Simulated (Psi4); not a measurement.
# CS2 (carbon disulfide): HF/STO-3G

What is the vertical singlet–triplet gap of CS2 (carbon disulfide) at HF/STO-3G? 

Program for the calculation: Psi4 1.11.

## (1) The system as given

CS2 has 3 atoms, charge 0, and is taken as a singlet. SMILES: `S=C=S`. Geometry: relaxed at PBE0-D4/def2-TZVP.

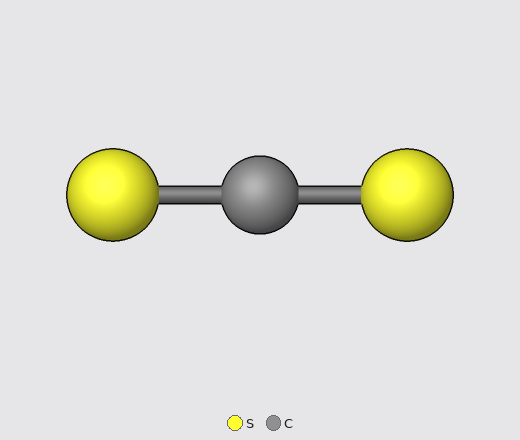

The structure, seen from a chosen angle (sulfur yellow, carbon grey).

## (2) Energy and forces at HF/STO-3G

Contents of cs2.xyz:

```xyz
3
CS2
S      1.357000    -0.156000     0.729100
C      0.000000     0.000000     0.000000
S     -1.357000     0.156000    -0.729100
```

Contents of run.py:

```python
import psi4

psi4.set_memory('1600 MB')
psi4.set_num_threads(1)
psi4.core.set_output_file('output.dat', False)

with open('cs2.xyz') as f:
    atoms = ''.join(f.readlines()[2:])
molecule = psi4.geometry('0 1\n' + atoms + 'symmetry c1')

options = {'puream': True, 'e_convergence': 1e-09, 'd_convergence': 1e-08, 'scf_type': 'pk'}
psi4.set_options(options)

e_tot, wfn = psi4.gradient("hf/STO-3G", return_wfn=True)
psi4.oeprop(wfn, "QUADRUPOLE", "MULLIKEN_CHARGES", "DIPOLE")
print('gradient / Eh bohr^-1')
print(e_tot.np.round(6))
print(f'energy = {wfn.energy():.10f} Eh')
```

The run is started by

```bash
python run.py
```

output.dat, shortened:

```text
[...]
  Running in c1 symmetry.
[...]
  Nuclear repulsion =  109.366273386320273
[...]
  Multiplicity = 1
[...]
  Nalpha       = 19
  Nbeta        = 19
[...]
    Number of basis functions: 23
[...]
   @RHF iter   2:  -823.65091979389138   -3.40421e-02   1.45620e-02 ADIIS/DIIS
[...]
   @RHF iter   8:  -823.72330827700830   -1.70530e-12   5.95131e-09 DIIS
[...]
  -Total Gradient:
     Atom            X                  Y                   Z
    ------   -----------------  -----------------  -----------------
       1        0.021729978730     0.000000000000    -0.000000000000
       2       -0.000000000000    -0.000000000000     0.000000000000
       3       -0.021729978730    -0.000000000000     0.000000000000
[...]
 Multipole Moments:
 ------------------------------------------------------------------------------------
     Multipole            Electronic (a.u.)      Nuclear  (a.u.)        Total (a.u.)
 ------------------------------------------------------------------------------------
 L = 1.  Multiply by 2.5417464519 to convert [e a0] to [Debye]
 Dipole X            :          0.0000000            0.0000000            0.0000000
 Dipole Y            :         -0.0000000            0.0000000           -0.0000000
 Dipole Z            :         -0.0000000            0.0000000           -0.0000000
 Magnitude           :                                                    0.0000000
 L = 2.  Multiply by 1.3450342976 to convert [e a0^2] to [Debye ang]
 Quadrupole XX       :       -295.3008491          273.9574449          -21.3434042
 Quadrupole XY       :          0.0000000           -0.0000000            0.0000000
[...]
  Mulliken Charges: (a.u.)
   Center  Symbol    Alpha    Beta     Spin     Total
       1     S     7.94219  7.94219  0.00000  0.11561
       2     C     3.11561  3.11561  0.00000 -0.23122
       3     S     7.94219  7.94219  0.00000  0.11561
   Total alpha = 19.00000, Total beta = 19.00000, Total charge =  0.00000
```

On the terminal:

```text
gradient / Eh bohr^-1
[[ 0.02173  0.      -0.     ]
 [-0.      -0.       0.     ]
 [-0.02173 -0.       0.     ]]
energy = -823.7233082770 Eh
```

It took 1.1 s on 1 thread of AMD EPYC 9R45 (Zen 5), shared host; peak memory 0.18 GiB.

## (3) The triplet: a single-point energy at UHF/STO-3G

Contents of calc.dat:

```
memory 1.6 GB

molecule molecule1 {
  0 3
  S      1.357000    -0.156000     0.729100
  C      0.000000     0.000000     0.000000
  S     -1.357000     0.156000    -0.729100
  symmetry c1
  no_reorient
  no_com
}

set basis STO-3G
set reference uhf
set puream true
set e_convergence 1e-09
set d_convergence 1e-08
set scf_type pk
set maxiter 200

result, w = energy('hf', return_wfn=True)
oeprop(w, 'QUADRUPOLE', 'MULLIKEN_CHARGES', 'DIPOLE')
```

The run is started by

```bash
psi4 -n 1 calc.dat calc.out
```

calc.out, shortened:

```text
[...]
  Running in c1 symmetry.
[...]
  Nuclear repulsion =  109.366273386320273
[...]
  Multiplicity = 3
[...]
  Nalpha       = 20
  Nbeta        = 18
[...]
    Number of basis functions: 23
[...]
   @UHF iter   1:  -823.56644059270616   -1.08035e+00   8.63215e-03 DIIS/ADIIS
[...]
   @UHF iter  19:  -823.61612999110775   -3.61524e-11   2.22635e-09 DIIS
[...]
   @S^2 Observed:                2.150206186E+00
[...]
  @UHF Final Energy:  -823.61612999110775
[...]
 Multipole Moments:
 ------------------------------------------------------------------------------------
     Multipole            Electronic (a.u.)      Nuclear  (a.u.)        Total (a.u.)
 ------------------------------------------------------------------------------------
 L = 1.  Multiply by 2.5417464519 to convert [e a0] to [Debye]
 Dipole X            :         -0.0000000            0.0000000           -0.0000000
 Dipole Y            :          0.0000000            0.0000000            0.0000000
 Dipole Z            :         -0.0000000            0.0000000           -0.0000000
 Magnitude           :                                                    0.0000000
 L = 2.  Multiply by 1.3450342976 to convert [e a0^2] to [Debye ang]
 Quadrupole XX       :       -230.3067611          210.4298803          -19.8768808
 Quadrupole XY       :         24.7585783          -24.1909074            0.5676709
[...]
  Mulliken Charges: (a.u.)
   Center  Symbol    Alpha    Beta     Spin     Total
       1     S     8.31730  7.47490  0.84240  0.20780
       2     C     3.36540  3.05020  0.31520 -0.41559
       3     S     8.31730  7.47490  0.84240  0.20780
   Total alpha = 20.00000, Total beta = 18.00000, Total charge =  0.00000
    Psi4 run time: 0:00:00.32
```

It took 1 s on 1 thread of AMD EPYC 9R45 (Zen 5), shared host; peak memory 0.18 GiB.

## (4) Outcome

At HF/STO-3G:

| quantity | value |
| --- | --- |
| singlet: total energy | -823.72331 Eh |
| singlet: dipole moment | 0.00 D |
| singlet: HOMO energy | -6.34 eV |
| singlet: LUMO energy | 6.62 eV |
| singlet: HOMO–LUMO gap | 12.96 eV |
| singlet: largest force on an atom | 1.117 eV/Å |
| triplet: total energy | -823.61613 Eh |
| triplet: dipole moment | 0.00 D |
| triplet: HOMO energy (highest over α and β) | -3.32 eV |
| triplet: LUMO energy (lowest over α and β) | 3.60 eV |
| triplet: ⟨S²⟩ | 2.150 |
| vertical energy of the triplet above the singlet | 2.916 eV |

At this shape the triplet lies 2.92 eV (67 kcal/mol) above the singlet. The largest force (singlet) is 1.12 eV/Å: the shape isn't a stationary point for this species at this level. Mulliken charges (singlet) run from -0.23 on C2 to +0.12 on S1. ⟨S²⟩ (triplet) is 2.15 where a pure triplet has 2.00: the reference is spin-contaminated.
